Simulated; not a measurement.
# Geometry relaxation, with input and output: WH8O (part 1 of 2)

- system: WH8O
- method: RKS BLYP/def2-SVP

The input holds or restrains some coordinates. It belongs to a series of runs on one base structure; here: pulled along the bonds that form and break, towards end A. Figures and captions count atoms from 1; the log counts them from 0 in places.

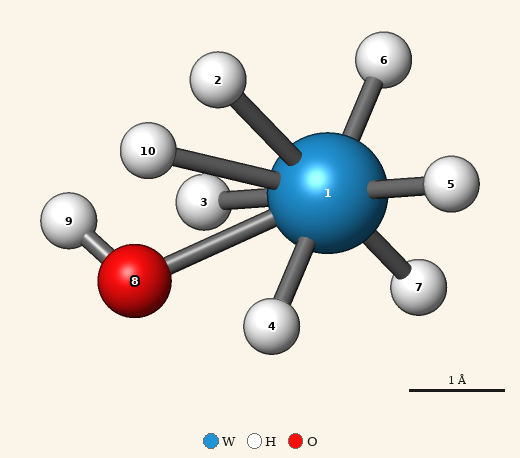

Figure 1. The starting structure (ball-and-stick view, seen at a tilt; atoms are numbered from 1 in the order of the input). Sticks mark near contacts. Bond lengths as drawn: H–O 1.01 Å, H–W 1.72 to 2.20 Å and O–W 2.24 Å.

Input file:
```yaml
crystal:
  periodic: [false, false, false]
  atoms:
    - { symbol: W, position_ang: [0.0, 0.0, 0.0] }
    - { symbol: H, position_ang: [0.0, 0.0, 2.07] }
    - { symbol: H, position_ang: [1.72, 0.0, 0.0] }
    - { symbol: H, position_ang: [0.0, 1.72, 0.0] }
    - { symbol: H, position_ang: [-1.72, 0.0, 0.0] }
    - { symbol: H, position_ang: [0.0, -1.72, 0.0] }
    - { symbol: H, position_ang: [0.0, 0.0, -1.72] }
    - { symbol: O, position_ang: [1.4721, 1.5335, 0.7063] }
    - { symbol: H, position_ang: [2.2027, 1.0805, 1.2365] }
    - { symbol: H, position_ang: [0.7317, 0.7622, 1.9256] }
basis:
  gaussian: { orbitals: def2-SVP }
hamiltonian:
  xc: blyp
relax:
  f_tol: 0.15
  max_steps: 25
  restrain:
    - { distance: [0, 7], at: 3.14, k: 30.0 }
    - { distance: [9, 1], at: 1.86, k: 30.0 }
    - { distance: [0, 1], at: 1.72, k: 30.0 }
    - { distance: [9, 7], at: 1.01, k: 30.0 }
```

Hardware: 1 thread of Arm Neoverse V1, 24 GiB of memory available, shared host.

Launch command:
```bash
dft run input.yaml --threads 1 --pin off --max-ram 2048MiB --backend cpu --events-out ev --progress --plain --runs-dir out
```

Log:
```
The last accepted step is kept in [file] (removed where the run ends without a failure and the disk answers)
Engine: dft, aarch64-unknown-linux-gnu
Functional definition: BLYP
  parameter beta = 0.0042
  parameter a = 0.04918
  parameter b = 0.132
  parameter c = 0.2533
  parameter d = 0.349
  exchange = b88_x(beta = beta)
  correlation = lyp_c(a = a, b = b, c = c, d = d)
914 factors; their error is unknown
mean field evaluation 1: about -3982.3252 eV, gradient 6.0e1 eV
mean field evaluation 2: about -3751.7055 eV, gradient 2.6e2 eV
mean field evaluation 4: about -3983.0093 eV, gradient 5.4e1 eV
mean field evaluation 8: about -3986.5172 eV, gradient 3.0e1 eV
mean field evaluation 16: about -3990.2843 eV, gradient 1.3e-1 eV
mean field evaluation 32: about -3985.7811 eV, gradient 2.7e1 eV
mean field evaluation 64: about -3990.0621 eV, gradient 3.3e0 eV
mean field -3990.23126006 eV, -146.6382941313 hartree, gradient 9.5e-6 eV, S^2 0.000000; 8 other end points of the search recorded, 0 dependent functions left out
the calculation of the forces begins
reference -3990.23166320 eV, -146.6383089464 hartree; 15, 15 occupied and 71, 71 virtual orbitals, 914 factors
relax step   1: F+E_penalty+E_count = -3990.23126006 eV  Δ(F+E_penalty+E_count) = +0.000e0 eV  max|allowed force component| = 5.566e0 eV/Å  E_restraint = 29.04697980 eV  max|allowed force component, restraints' pulls added| = 2.374e1 eV/Å  Δτ_max = 0.0000 Å  (293 SCF iters, accepted)
  distance W 0 - O 7 = 2.2400 Å
  distance H 9 - H 1 = 1.0664 Å
  distance W 0 - H 1 = 2.0700 Å
  distance H 9 - O 7 = 1.6217 Å
these checks for a lower state are left out or cut short: starts, cluster_reference, orbital_swaps, neighbouring_geometries, increment
914 factors; their error is unknown
mean field evaluation 96: about -3989.5951 eV, gradient 4.2e-5 eV
mean field -3989.59510104 eV, -146.6149157184 hartree, gradient 2.5e-6 eV, S^2 0.000000; 0 other end points of the search recorded, 0 dependent functions left out
[... from here on the field's lines of each further geometry are left out, up to the last ...]
relax step   2: F+E_penalty+E_count = -3989.59510104 eV  Δ(F+E_penalty+E_count) = +6.362e-1 eV  max|allowed force component| = 6.277e0 eV/Å  E_restraint = 14.45226084 eV  max|allowed force component, restraints' pulls added| = 1.717e1 eV/Å  Δτ_max = 0.1950 Å  (81 SCF iters, accepted)
relax step   3: F+E_penalty+E_count = -3990.35468997 eV  Δ(F+E_penalty+E_count) = -7.596e-1 eV  max|allowed force component| = 5.709e0 eV/Å  E_restraint = 4.95053299 eV  max|allowed force component, restraints' pulls added| = 1.106e1 eV/Å  Δτ_max = 0.1948 Å  (58 SCF iters, accepted)
relax step   4: F+E_penalty+E_count = -3991.92198066 eV  Δ(F+E_penalty+E_count) = -1.567e0 eV  max|allowed force component| = 2.049e0 eV/Å  E_restraint = 0.87114569 eV  max|allowed force component, restraints' pulls added| = 4.333e0 eV/Å  Δτ_max = 0.1948 Å  (61 SCF iters, accepted)
relax step   5: F+E_penalty+E_count = -3993.63413602 eV  Δ(F+E_penalty+E_count) = -1.712e0 eV  max|allowed force component| = 2.030e0 eV/Å  E_restraint = 0.03600548 eV  max|allowed force component, restraints' pulls added| = 2.434e0 eV/Å  Δτ_max = 0.1949 Å  (45 SCF iters, accepted)
relax step   6: F+E_penalty+E_count = -3994.82125847 eV  Δ(F+E_penalty+E_count) = -1.187e0 eV  max|allowed force component| = 1.353e0 eV/Å  E_restraint = 0.03118877 eV  max|allowed force component, restraints' pulls added| = 1.170e0 eV/Å  Δτ_max = 0.1946 Å  (39 SCF iters, accepted)
relax step   7: F+E_penalty+E_count = -3995.37379774 eV  Δ(F+E_penalty+E_count) = -5.525e-1 eV  max|allowed force component| = 2.082e0 eV/Å  E_restraint = 0.06966337 eV  max|allowed force component, restraints' pulls added| = 1.799e0 eV/Å  Δτ_max = 0.1949 Å  (38 SCF iters, accepted)
relax step   8: F+E_penalty+E_count = -3995.58875656 eV  Δ(F+E_penalty+E_count) = -2.150e-1 eV  max|allowed force component| = 1.541e0 eV/Å  E_restraint = 0.07322003 eV  max|allowed force component, restraints' pulls added| = 1.073e0 eV/Å  Δτ_max = 0.2000 Å  (38 SCF iters, accepted)
relax step   9: F+E_penalty+E_count = -3995.65295277 eV  Δ(F+E_penalty+E_count) = -6.420e-2 eV  max|allowed force component| = 8.920e-1 eV/Å  E_restraint = 0.04908423 eV  max|allowed force component, restraints' pulls added| = 7.134e-1 eV/Å  Δτ_max = 0.1944 Å  (38 SCF iters, accepted)
relax step  10: F+E_penalty+E_count = -3995.67161166 eV  Δ(F+E_penalty+E_count) = -1.866e-2 eV  max|allowed force component| = 1.022e0 eV/Å  E_restraint = 0.02715062 eV  max|allowed force component, restraints' pulls added| = 9.351e-1 eV/Å  Δτ_max = 0.1944 Å  (39 SCF iters, accepted)
relax step  11: F+E_penalty+E_count = -3995.70994241 eV  Δ(F+E_penalty+E_count) = -3.833e-2 eV  max|allowed force component| = 8.958e-1 eV/Å  E_restraint = 0.03305118 eV  max|allowed force component, restraints' pulls added| = 6.388e-1 eV/Å  Δτ_max = 0.0947 Å  (31 SCF iters, accepted)
relax step  12: F+E_penalty+E_count = -3995.74047698 eV  Δ(F+E_penalty+E_count) = -3.053e-2 eV  max|allowed force component| = 8.489e-1 eV/Å  E_restraint = 0.03220004 eV  max|allowed force component, restraints' pulls added| = 3.847e-1 eV/Å  Δτ_max = 0.2000 Å  (37 SCF iters, accepted)
relax step  13: F+E_penalty+E_count = -3995.78071866 eV  Δ(F+E_penalty+E_count) = -4.024e-2 eV  max|allowed force component| = 8.313e-1 eV/Å  E_restraint = 0.03096324 eV  max|allowed force component, restraints' pulls added| = 2.071e-1 eV/Å  Δτ_max = 0.2000 Å  (39 SCF iters, accepted)
relax step  14: F+E_penalty+E_count = -3995.81787551 eV  Δ(F+E_penalty+E_count) = -3.716e-2 eV  max|allowed force component| = 9.605e-1 eV/Å  E_restraint = 0.02263658 eV  max|allowed force component, restraints' pulls added| = 1.048e0 eV/Å  Δτ_max = 0.1951 Å  (39 SCF iters, accepted)
relax step  15: F+E_penalty+E_count = -3995.90114032 eV  Δ(F+E_penalty+E_count) = -8.326e-2 eV  max|allowed force component| = 1.133e0 eV/Å  E_restraint = 0.01784945 eV  max|allowed force component, restraints' pulls added| = 1.508e0 eV/Å  Δτ_max = 0.1938 Å  (38 SCF iters, accepted)
relax step  16: F+E_penalty+E_count = -3996.07286094 eV  Δ(F+E_penalty+E_count) = -1.717e-1 eV  max|allowed force component| = 1.025e0 eV/Å  E_restraint = 0.00721556 eV  max|allowed force component, restraints' pulls added| = 1.478e0 eV/Å  Δτ_max = 0.1954 Å  (37 SCF iters, accepted)
relax step  17: F+E_penalty+E_count = -3996.33546140 eV  Δ(F+E_penalty+E_count) = -2.626e-1 eV  max|allowed force component| = 1.031e0 eV/Å  E_restraint = 0.00308982 eV  max|allowed force component, restraints' pulls added| = 8.480e-1 eV/Å  Δτ_max = 0.1969 Å  (36 SCF iters, accepted)
relax step  18: F+E_penalty+E_count = -3996.65744878 eV  Δ(F+E_penalty+E_count) = -3.220e-1 eV  max|allowed force component| = 8.996e-1 eV/Å  E_restraint = 0.01045788 eV  max|allowed force component, restraints' pulls added| = 7.869e-1 eV/Å  Δτ_max = 0.1951 Å  (38 SCF iters, accepted)
relax step  19: F+E_penalty+E_count = -3996.88971947 eV  Δ(F+E_penalty+E_count) = -2.323e-1 eV  max|allowed force component| = 8.175e-1 eV/Å  E_restraint = 0.00714423 eV  max|allowed force component, restraints' pulls added| = 3.319e-1 eV/Å  Δτ_max = 0.2000 Å  (37 SCF iters, accepted)
relax step  20: F+E_penalty+E_count = -3996.90701640 eV  Δ(F+E_penalty+E_count) = -1.730e-2 eV  max|allowed force component| = 7.334e-1 eV/Å  E_restraint = 0.00844697 eV  max|allowed force component, restraints' pulls added| = 6.772e-1 eV/Å  Δτ_max = 0.2000 Å  (39 SCF iters, accepted)
relax step  21: F+E_penalty+E_count = -3996.93680940 eV  Δ(F+E_penalty+E_count) = -2.979e-2 eV  max|allowed force component| = 7.225e-1 eV/Å  E_restraint = 0.00702623 eV  max|allowed force component, restraints' pulls added| = 1.664e-1 eV/Å  Δτ_max = 0.1899 Å  (38 SCF iters, accepted)
the calculation of the forces begins
reference -3996.94452864 eV, -146.8850022011 hartree; 15, 15 occupied and 71, 71 virtual orbitals, 914 factors
relax step  22: F+E_penalty+E_count = -3996.94414730 eV  Δ(F+E_penalty+E_count) = -7.338e-3 eV  max|allowed force component| = 7.461e-1 eV/Å  E_restraint = 0.00715971 eV  max|allowed force component, restraints' pulls added| = 2.910e-2 eV/Å  Δτ_max = 0.0856 Å  (32 SCF iters, accepted)
  distance W 0 - O 7 = 3.1257 Å
  distance H 9 - H 1 = 1.8645 Å
  distance W 0 - H 1 = 1.7227 Å
  distance H 9 - O 7 = 0.9943 Å
914 factors; their error is unknown
mean field evaluation 288: about -3996.9441 eV, gradient 1.6e-3 eV
```

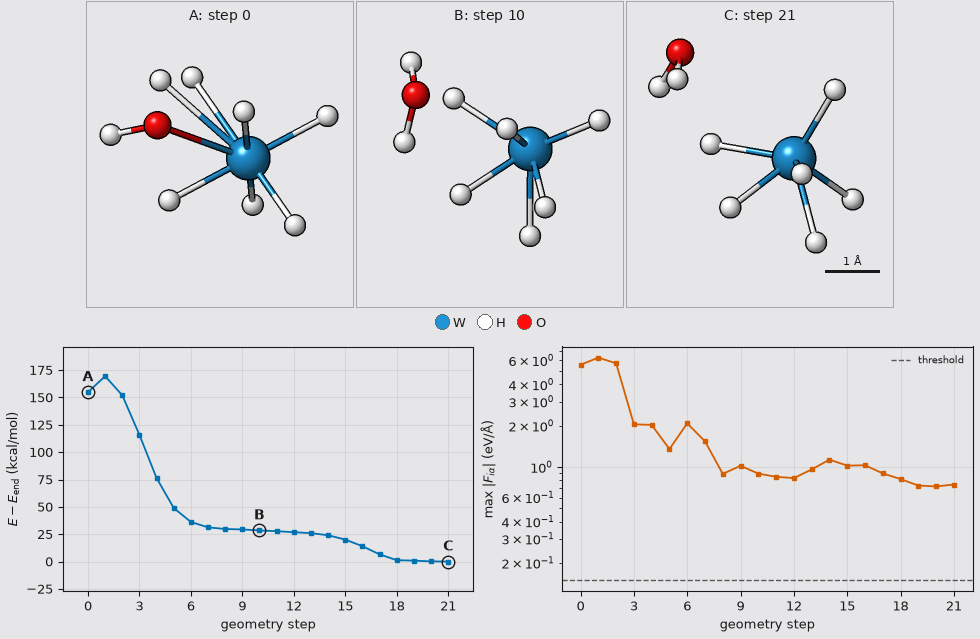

Figure 2. Frames of the restrained relaxation (ball-and-stick view, seen at a tilt) above the curves, on which the letters mark them (the first geometry is step 0 here and step 1 in the log).

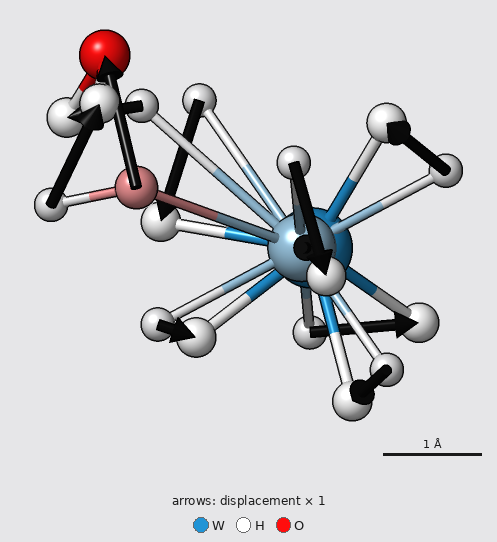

Figure 3. Start (faint) and end (solid) with the displacements as black arrows, at true length (ball-and-stick view, seen at a tilt). The two geometries are laid on each other by the best rigid fit. O8 moves most after the best rigid fit: 1.50 Å. Largest moves by element: O 1.50 Å, H 1.39 Å, W 0.37 Å. Distances before and after: W1–O8 2.240 → 3.126 Å, W1–H10 2.196 → 2.897 Å, O8–H10 1.622 → 0.994 Å, W1–H2 2.070 → 1.723 Å. New bonds form: O8–H10 (1.62 → 0.99 Å). Bonds break: W1–H10 (2.20 → 2.90 Å), W1–O8 (2.24 → 3.13 Å). Among the angles that change: H2–W1–H7 180.0° → 118.1°, H4–W1–H6 180.0° → 119.2°, H3–W1–H5 180.0° → 120.0°. Over 21 geometry steps the energy falls by 154.8 kcal/mol. Largest force component: 5.6 eV/Å at the start, 0.75 eV/Å at the end. (Atoms are counted from 1 in the order of the input.)
